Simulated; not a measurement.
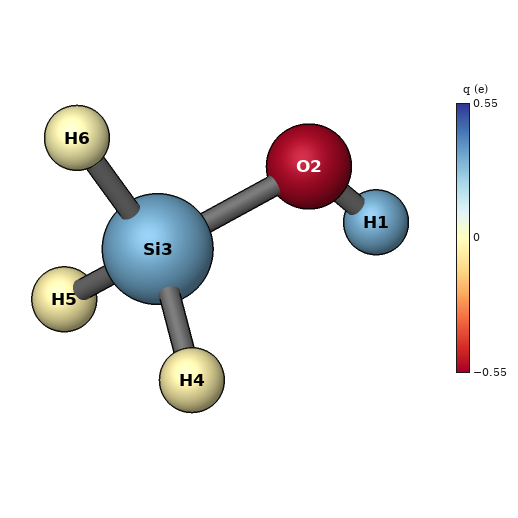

Atoms are coloured by their Mulliken charges. The computed structure is the end point of a PBE0-D4/def2-TZVP optimisation. Level of theory: RKS PBE0-D4/def2-TZVP.

List the Mulliken charges.

```
atom  value (e)
  H1       0.32
  O2      −0.53
 Si3       0.33
  H4      −0.05
  H5      −0.05
  H6      −0.03
```

Mulliken values depend strongly on the basis set and can even reverse the polarity of a bond.

The PBE0-D4/def2-TZVP vibrational analysis behind this (6 atoms in its input) took 9.5 s (wall time) on 4 threads of Intel Xeon Platinum 8488C. The host was shared, and the program was a development build.
